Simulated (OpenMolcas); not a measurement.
# PH (SMILES [PH]), step by step

Aim: a single-point energy (UHF/6-31G*), then a single-point energy (CASSCF(4,4)/6-31G*), then the energy (CASPT2(4,4)/6-31G*), then the energy (SC-NEVPT2(4,4)/6-31G*), then a single-point energy (MRCI(4,4)/6-31G*) of PH. 

Program for the calculation: OpenMolcas 26.06.

**1. The structure to begin with**

PH has 2 atoms, charge 0, and is taken as a triplet. SMILES: `[PH]`. The P1–H2 distance was set to 1.785 Å, away from the relaxed value.

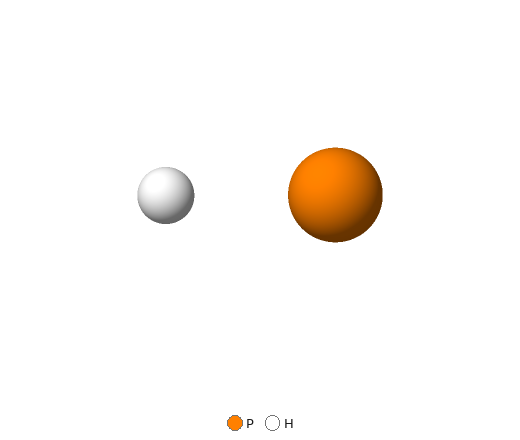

The structure, seen from a chosen angle (phosphorus orange, hydrogen white).

**2. The energy at UHF/6-31G(d) (spherical functions) (run 1)**

Contents of step1.input:

```
>>> EXPORT MOLCAS_PRINT=2

&GATEWAY
 BasLib
 $CurrDir
 Coord
 2
 angstrom
 P        0.000000       0.000000      -0.371720
 H        0.000000       0.000000       1.413680
 Basis
 6-31Gs
 Group
 NoSym

&SEWARD

&SCF
 UHF
 Spin
 3
 Scramble
 0.25
 PrOrbitals
 1 1
```

The basis set 6-31G* is read from a file made from the Basis Set Exchange's data (not shown).

The run is started by

```console
$ export MOLCAS_MEM=1860
$ pymolcas step1.input > step1.log
```

The program printed:

```text
--- Start Module: gateway ---
[...]
--- Stop Module: gateway /rc=_RC_ALL_IS_WELL_ ---
--- Start Module: seward ---
[...]
      Basis functions           20
--- Stop Module: seward /rc=_RC_ALL_IS_WELL_ ---
--- Start Module: scf ---
[...]
       Convergence after  17 Iterations
[...]
::    Total SCF energy                               -341.2301786164
[...]
      Total spin, S                                     1.0197005018
[...]
      Total electronic charge=   16.000000
      Total            charge=   -0.000000
[...]
      Dipole Moment (debye):
      Origin of the operator (angstrom)=    0.0000    0.0000   -0.3155
                   X=  1.3661E-06               Y=  1.8396E-06               Z=  6.7635E-05           Total=  6.7674E-05
      Quadrupole Moment (debye*angstrom):
[...]
--- Stop Module: scf /rc=_RC_ALL_IS_WELL_ ---
[...]
```

Run time: 1.8 s. Hardware: 1 thread of Arm Neoverse V1, shared host; peak memory 0.37 GiB.

**3. A single-point energy at CASSCF(4,4)/6-31G(d) (spherical functions) (run 2)**

Contents of step2.input:

```
* HP CASSCF

&GATEWAY
  BASLIB
  $CurrDir
  COORD
  2
  angstrom
  P        0.000000       0.000000      -0.371720
  H        0.000000       0.000000       1.413680
  BASIS
  6-31Gs
  GROUP
  NoSym

&SEWARD

&RASSCF
  FILEORB
  $CurrDir/step1.UnaOrb
  SPIN
  3
  NACTEL
  4 0 0
  INACTIVE
  6
  RAS2
  4
  ORBLISTING
  Nothing
  ORBAPPEAR
  Compact
```

The basis set 6-31G* is read from a file made from the Basis Set Exchange's data (not shown).

The run is started by

```console
$ export MOLCAS_MEM=1860
$ pymolcas step2.input > step2.log
```

The program printed:

```text
--- Start Module: gateway ---
[...]
--- Stop Module: gateway /rc=_RC_ALL_IS_WELL_ ---
--- Start Module: seward ---
[...]
      Basis functions           20
--- Stop Module: seward /rc=_RC_ALL_IS_WELL_ ---
--- Start Module: rasscf ---
[...]
      Number of active orbitals                  4
[...]
      Spin quantum number                      1.0
[...]
      Active orbitals                            4
[...]
      Number of CSFs                            15
[...]
      Number of root(s) required                 1
[...]
      Convergence after 12 iterations
[...]
      printout of CI-coefficients larger than  0.05 for root  1
      energy=    -341.253116
      conf/sym  1111     Coeff  Weight
             1  2uu0  -0.97634 0.95323
             6  uduu   0.07548 0.00570
            10  uuud  -0.06163 0.00380
            15  0uu2   0.18808 0.03537
      Natural orbitals and occupation numbers for root  1
      sym 1:   1.917860   1.000000   1.000000   0.082140
      ************************************************************************************************************************
      *                                                    Final results                                                     *
[...]
::    RASSCF root number  1 Total energy:   -341.25311582
[...]
      Total electronic charge=   16.000000
      Total            charge=   -0.000000
[...]
      Dipole Moment (debye):
      Origin of the operator (angstrom)=    0.0000    0.0000   -0.3155
                   X= -9.8379E-08               Y= -1.0312E-07               Z=  1.0497E-01           Total=  1.0497E-01
      Quadrupole Moment (debye*angstrom):
[...]
--- Stop Module: rasscf /rc=_RC_ALL_IS_WELL_ ---
[...]
```

Run time: 1.8 s. Hardware: 1 thread of Arm Neoverse V1, shared host; peak memory 0.37 GiB.

**4. The energy at CASPT2(4,4)/6-31G(d) (spherical functions) (run 3)**

Contents of step3.input:

```
* HP CASPT2
>>> EXPORT MOLCAS_PRINT=2

&GATEWAY
 BasLib = $CurrDir
 Coord
 2
 angstrom
 P        0.000000       0.000000      -0.371720
 H        0.000000       0.000000       1.413680
 Basis = 6-31Gs
 Group = NoSym

&SEWARD

&RASSCF
 FileOrb = $CurrDir/step2.RasOrb
 Spin = 3
 Nactel = 4 0 0
 Inactive = 6
 Ras2 = 4
 OrbListing = Nothing
 OrbAppear = Compact

&CASPT2
 Imaginary = 0.1
 Frozen = 5
```

The basis set 6-31G* is read from a file made from the Basis Set Exchange's data (not shown).

The run is started by

```console
$ export MOLCAS_MEM=1860
$ pymolcas step3.input > step3.log
```

The program printed:

```text
--- Start Module: gateway ---
[...]
--- Stop Module: gateway /rc=_RC_ALL_IS_WELL_ ---
[...]
      Basis functions           20
[...]
--- Start Module: rasscf ---
[...]
      Number of active orbitals                  4
[...]
      Spin quantum number                      1.0
[...]
      Active orbitals                            4
[...]
      Number of CSFs                            15
[...]
      Number of root(s) required                 1
[...]
      Convergence after  4 iterations
[...]
      printout of CI-coefficients larger than  0.05 for root  1
      energy=    -341.253116
      conf/sym  1111     Coeff  Weight
             1  2uu0  -0.97634 0.95323
             6  uduu   0.07548 0.00570
            10  uuud  -0.06163 0.00380
            15  0uu2   0.18808 0.03537
      Natural orbitals and occupation numbers for root  1
      sym 1:   1.917861   1.000000   1.000000   0.082139
      ************************************************************************************************************************
      *                                                    Final results                                                     *
[...]
::    RASSCF root number  1 Total energy:   -341.25311582
[...]
      Total electronic charge=   16.000000
      Total            charge=   -0.000000
[...]
      Dipole Moment (debye):
      Origin of the operator (angstrom)=    0.0000    0.0000   -0.3155
                   X= -1.8032E-08               Y= -1.8949E-08               Z=  1.0498E-01           Total=  1.0498E-01
      Quadrupole Moment (debye*angstrom):
[...]
--- Stop Module: rasscf /rc=_RC_ALL_IS_WELL_ ---
--- Start Module: caspt2 ---
[...]
 ###    WARNING: User changed nr of frozen orbitals.                         ###
 ###############################################################################
[...]
      E2 (Variational):          -0.0601803771
      Total energy:            -341.3132961984
[...]
      Reference weight:           0.97160
[...]
::    CASPT2 Root  1     Total energy:   -341.31329620
[...]
--- Stop Module: caspt2 /rc=_RC_ALL_IS_WELL_ ---
[...]
```

It took 1.8 s on 1 thread of Arm Neoverse V1, shared host; peak memory 0.37 GiB.

**5. The energy at SC-NEVPT2(4,4)/6-31G(d) (spherical functions) (run 4)**

Contents of step4.input:

```
&GATEWAY
  BasLib
  $CurrDir
  Coord
  2
  angstrom
  P        0.000000       0.000000      -0.371720
  H        0.000000       0.000000       1.413680
  Basis
  6-31Gs
  Group
  NoSym

&SEWARD

&RASSCF
  FileOrb
  $CurrDir/step2.RasOrb
  Spin
  3
  Nactel
  4 0 0
  Inactive
  6
  Ras2
  4
  OrbListing
  Nothing
  OrbAppear
  Compact

&CASPT2
  SC-NEVPT2
  Frozen
  5
```

The basis set 6-31G* is read from a file made from the Basis Set Exchange's data (not shown).

The run is started by

```console
$ export MOLCAS_MEM=1860
$ pymolcas step4.input > step4.log
```

The program printed:

```text
--- Start Module: gateway ---
[...]
--- Stop Module: gateway /rc=_RC_ALL_IS_WELL_ ---
[...]
      Basis functions           20
[...]
--- Start Module: rasscf ---
[...]
      Number of active orbitals                  4
[...]
      Spin quantum number                      1.0
[...]
      Active orbitals                            4
[...]
      Number of CSFs                            15
[...]
      Number of root(s) required                 1
[...]
      Convergence after  4 iterations
[...]
      printout of CI-coefficients larger than  0.05 for root  1
      energy=    -341.253116
      conf/sym  1111     Coeff  Weight
             1  2uu0  -0.97634 0.95323
             6  uduu   0.07548 0.00570
            10  uuud  -0.06163 0.00380
            15  0uu2   0.18808 0.03537
      Natural orbitals and occupation numbers for root  1
      sym 1:   1.917861   1.000000   1.000000   0.082139
      ************************************************************************************************************************
      *                                                    Final results                                                     *
[...]
::    RASSCF root number  1 Total energy:   -341.25311582
[...]
      Total electronic charge=   16.000000
      Total            charge=   -0.000000
[...]
      Dipole Moment (debye):
      Origin of the operator (angstrom)=    0.0000    0.0000   -0.3155
                   X= -1.8032E-08               Y= -1.8949E-08               Z=  1.0498E-01           Total=  1.0498E-01
      Quadrupole Moment (debye*angstrom):
[...]
--- Stop Module: rasscf /rc=_RC_ALL_IS_WELL_ ---
--- Start Module: caspt2 ---
[...]
 ###    WARNING: User changed nr of frozen orbitals.                         ###
 ###############################################################################
[...]
      E2 (Variational):          -0.0604107388
[...]
      E2 (Variational):          -0.0602986499
      Total energy:            -341.3134144712
[...]
      Reference weight:           0.97098
[...]
::    SC-NEVPT2 Root  1     Total energy:   -341.31341447
[...]
--- Stop Module: caspt2 /rc=_RC_ALL_IS_WELL_ ---
[...]
```

Wall time 1.8 s (1 thread of Arm Neoverse V1, shared host); peak memory 0.37 GiB.

**6. The energy at MRCI(4,4)/6-31G(d) (spherical functions) (run 5)**

Contents of step5.inp:

```
* HP MRCI
>>> EXPORT MOLCAS_PRINT=2
&GATEWAY
BASLIB
$CurrDir
COORD
2
angstrom
P        0.000000       0.000000      -0.371720
H        0.000000       0.000000       1.413680
BASIS
6-31Gs
GROUP
NoSym
&SEWARD
&RASSCF
FILEORB
$CurrDir/step2.RasOrb
SPIN
3
NACTEL
4 0 0
INACTIVE
6
RAS2
4
ORBLISTING
Nothing
ORBAPPEAR
Compact
&MOTRA
LUMORB
FROZEN
5
&GUGA
ELECTRONS
6
SPIN
3
INACTIVE
1
ACTIVE
4
CIALL
1
&MRCI
SDCI
```

The basis set 6-31G* is read from a file made from the Basis Set Exchange's data (not shown).

The run is started by

```console
$ export MOLCAS_MEM=1860
$ pymolcas step5.inp > step5.log
```

The program printed:

```text
--- Start Module: gateway ---
[...]
--- Stop Module: gateway /rc=_RC_ALL_IS_WELL_ ---
[...]
      Basis functions           20
[...]
      Number of active orbitals                  4
[...]
      Spin quantum number                      1.0
[...]
      Active orbitals                            4
[...]
      Number of CSFs                            15
[...]
      Number of root(s) required                 1
[...]
      Convergence after  4 iterations
[...]
      printout of CI-coefficients larger than  0.05 for root  1
      energy=    -341.253116
      conf/sym  1111     Coeff  Weight
             1  2uu0  -0.97634 0.95323
             6  uduu   0.07548 0.00570
            10  uuud  -0.06163 0.00380
            15  0uu2   0.18808 0.03537
      Natural orbitals and occupation numbers for root  1
      sym 1:   1.917861   1.000000   1.000000   0.082139
      ************************************************************************************************************************
      *                                                    Final results                                                     *
[...]
::    RASSCF root number  1 Total energy:   -341.25311582
[...]
      Dipole Moment (debye):
      Origin of the operator (angstrom)=    0.0000    0.0000   -0.3155
                   X= -1.8032E-08               Y= -1.8949E-08               Z=  1.0498E-01           Total=  1.0498E-01
      Quadrupole Moment (debye*angstrom):
[...]
      *** WARNING: Default frozen orbitals is overwritten by user input.
      *** Default values:   5
[...]
--- Start Module: guga ---
[...]
--- Stop Module: guga /rc=_RC_ALL_IS_WELL_ ---
--- Start Module: mrci ---
[...]
       (But an ACPF correction will be computed)
       USE THE DEFAULT ACPF G-VALUE GFAC=  0.33333333333333331
[...]
                      CI ENERGY:  -341.32863558
[...]
                ACPF CORRECTION:    -0.00237053
[...]
      Total electronic charge=   16.000000
      Total            charge=   -0.000000
[...]
     ACPF CORRECTION:     -0.00237053
[...]
  CI State   1     Total energy:   -341.32863558     QDav:     -0.00361248     QACPF:     -0.00237053
[...]
--- Stop Module: mrci /rc=_RC_ALL_IS_WELL_ ---
[...]
```

Wall time 1.9 s (1 thread of Arm Neoverse V1, shared host); peak memory 0.37 GiB.

**7. What came out**

```
                                                    quantity          value
                             run 1, UHF/6-31G*: total energy  -341.23018 Eh
                            run 1, UHF/6-31G*: dipole moment         0.00 D
       run 1, UHF/6-31G*: HOMO energy (highest over α and β)      -10.71 eV
        run 1, UHF/6-31G*: LUMO energy (lowest over α and β)        1.22 eV
                                     run 1, UHF/6-31G*: ⟨S²⟩          2.059
                     run 2, CASSCF(4,4)/6-31G*: total energy  -341.25312 Eh
   run 2, CASSCF(4,4)/6-31G*: dipole moment (CASSCF density)         0.10 D
                     run 3, CASPT2(4,4)/6-31G*: total energy  -341.31330 Eh
   run 3, CASPT2(4,4)/6-31G*: dipole moment (CASSCF density)         0.10 D
                  run 4, SC-NEVPT2(4,4)/6-31G*: total energy  -341.31341 Eh
run 4, SC-NEVPT2(4,4)/6-31G*: dipole moment (CASSCF density)         0.10 D
                       run 5, MRCI(4,4)/6-31G*: total energy  -341.32864 Eh
     run 5, MRCI(4,4)/6-31G*: dipole moment (CASSCF density)         0.10 D
```
